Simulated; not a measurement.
**CH$_{3}$I: a changed input and its effect**

System: CH$_{3}$I.
Method of the first run: RKS wB97M-V/def2-TZVPPD.

The geometry comes from this level: PBE0-D4/def2-TZVP. Text and figures count atoms from 1; the logs count them from 0 in places.

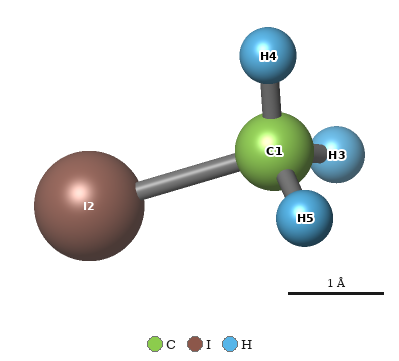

**Figure 1.** The structure (ball-and-stick view, seen at a tilt; atoms are numbered from 1 in the order of the input). Bond lengths as drawn: C–H 1.09 Å and C–I 2.13 Å.

### Input file, the first run
```yaml
crystal:
  periodic: [false, false, false]
  atoms:
    - {symbol: C, position_ang: [-0.459264, 0.004339, 1.150428]}
    - {symbol: I, position_ang: [1.591358, 0.572684, 1.089383]}
    - {symbol: H, position_ang: [-0.540226, -0.866199, 1.793868]}
    - {symbol: H, position_ang: [-1.020920, 0.842144, 1.551725]}
    - {symbol: H, position_ang: [-0.764672, -0.225396, 0.134410]}
basis:
  gaussian: {orbitals: "def2-TZVPPD.json"}
hamiltonian: {xc: {name: wB97M-V}}
```

Launched with:
```bash
dft run in.yaml --threads 4 --pin off --events-out ev --progress --plain --max-ram 9574MiB
```

Hardware: 4 threads of AMD EPYC, 63 GiB of memory available, shared host.

### Output (the first run)
```
Functional definition: wB97M-V
  parameter omega = 0.3/bohr
  parameter cx = 0.15
  parameter cx01 = 1.007
  parameter cx10 = 0.259
  parameter css00 = 0.443
  parameter css04 = -1.437
  parameter css10 = -4.535
  parameter css20 = -3.390
  parameter css43 = 4.278
  parameter cos00 = 1.000
  parameter cos10 = 1.358
  parameter cos20 = 2.924
  parameter cos21 = -8.812
  parameter cos60 = -1.390
  parameter cos61 = 9.142
  parameter b = 6.0
  parameter c = 0.01
  gx(w, u) = 1 - cx + cx01*u + cx10*w
  gss(w, u) = css00 + css04*u^4 + css10*w + css20*w^2 + css43*w^4*u^3
  gos(w, u) = cos00 + cos10*w + (cos20 + cos21*u)*w^2 + (cos60 + cos61*u)*w^6
  exchange = spin_sum(e_x_unif_sr(omega)*gx(b97_w, b97_u_x)) + cx*exact_x_sr(omega) + exact_x_lr(omega)
  correlation = spin_sum(e_c_pw_mod_same_spin*gss(b97_w, b97_u_same))
      + integral(e_c_pw_mod_opposite_spin*gos(b97_w_opposite, b97_u_opposite)) + vv10(b, c)
794 factors; their error is unknown
238 factors; integrals over basis functions are off by at most 3.9e-5 eV
mean field evaluation 1: about -9184.7394 eV, gradient 2.5e1 eV
mean field evaluation 2: about -9185.1976 eV, gradient 1.9e1 eV
mean field evaluation 4: about -9186.0676 eV, gradient 8.0e-1 eV
mean field evaluation 8: about -9186.1981 eV, gradient 6.0e-1 eV
mean field evaluation 16: about -9186.1985 eV, gradient 6.5e-5 eV
mean field -9186.19847006 eV, -337.5865671459 hartree, gradient 6.5e-5 eV, S^2 0.000000; 0 other end points of the search recorded, 0 dependent functions left out
reference -9186.19852106 eV, -337.5865690200 hartree; 17, 17 occupied and 130, 130 virtual orbitals, 794 factors
Total energy: -9186.19852106 eV, -337.5865690200 hartree
```

The input of the second run differs as follows (lines with − go, lines with + come):
```diff
-    - {symbol: C, position_ang: [-0.459264, 0.004339, 1.150428]}
-    - {symbol: I, position_ang: [1.591358, 0.572684, 1.089383]}
-    - {symbol: H, position_ang: [-0.540226, -0.866199, 1.793868]}
-    - {symbol: H, position_ang: [-1.020920, 0.842144, 1.551725]}
-    - {symbol: H, position_ang: [-0.764672, -0.225396, 0.134410]}
+    - {symbol: C, position_ang: [-0.458174, 0.004691, 1.150410]}
+    - {symbol: I, position_ang: [1.592609, 0.573149, 1.090133]}
+    - {symbol: H, position_ang: [-0.540397, -0.866435, 1.792925]}
+    - {symbol: H, position_ang: [-1.021098, 0.842062, 1.550877]}
+    - {symbol: H, position_ang: [-0.766664, -0.225894, 0.135468]}
```

Predict how the results change.

The energy is the same within 0.01 kcal/mol.

### Output (the second run)
```
Functional definition: wB97M-V
  parameter omega = 0.3/bohr
  parameter cx = 0.15
  parameter cx01 = 1.007
  parameter cx10 = 0.259
  parameter css00 = 0.443
  parameter css04 = -1.437
  parameter css10 = -4.535
  parameter css20 = -3.390
  parameter css43 = 4.278
  parameter cos00 = 1.000
  parameter cos10 = 1.358
  parameter cos20 = 2.924
  parameter cos21 = -8.812
  parameter cos60 = -1.390
  parameter cos61 = 9.142
  parameter b = 6.0
  parameter c = 0.01
  gx(w, u) = 1 - cx + cx01*u + cx10*w
  gss(w, u) = css00 + css04*u^4 + css10*w + css20*w^2 + css43*w^4*u^3
  gos(w, u) = cos00 + cos10*w + (cos20 + cos21*u)*w^2 + (cos60 + cos61*u)*w^6
  exchange = spin_sum(e_x_unif_sr(omega)*gx(b97_w, b97_u_x)) + cx*exact_x_sr(omega) + exact_x_lr(omega)
  correlation = spin_sum(e_c_pw_mod_same_spin*gss(b97_w, b97_u_same))
      + integral(e_c_pw_mod_opposite_spin*gos(b97_w_opposite, b97_u_opposite)) + vv10(b, c)
794 factors; their error is unknown
238 factors; integrals over basis functions are off by at most 3.9e-5 eV
mean field evaluation 1: about -9184.7392 eV, gradient 2.5e1 eV
mean field evaluation 2: about -9185.1972 eV, gradient 1.9e1 eV
mean field evaluation 4: about -9186.0679 eV, gradient 8.0e-1 eV
mean field evaluation 8: about -9186.1982 eV, gradient 6.0e-1 eV
mean field evaluation 16: about -9186.1986 eV, gradient 6.5e-5 eV
mean field -9186.19863015 eV, -337.5865730290 hartree, gradient 6.5e-5 eV, S^2 0.000000; 0 other end points of the search recorded, 0 dependent functions left out
reference -9186.19868112 eV, -337.5865749021 hartree; 17, 17 occupied and 130, 130 virtual orbitals, 794 factors
Total energy: -9186.19868112 eV, -337.5865749021 hartree
```

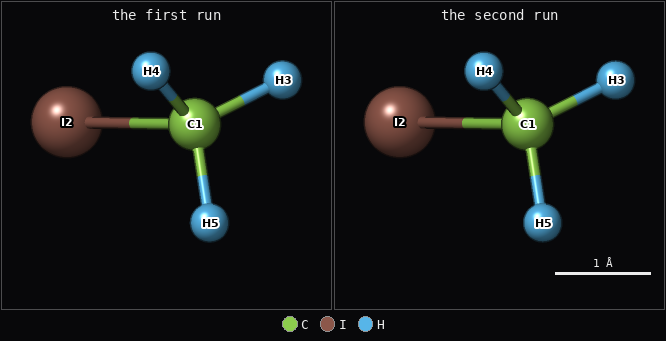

**Figure 2.** The two input geometries at one scale (ball-and-stick view, seen at a tilt). No atom moves by more than 0.005 Å after the best rigid fit.

### The two runs side by side

```csv
quantity,the first run,the second run
outcome,converged,converged
total energy (hartree),−337.586569,−337.586575
basis functions,147,147
wall time (shared host),3.9 s,4.1 s
```
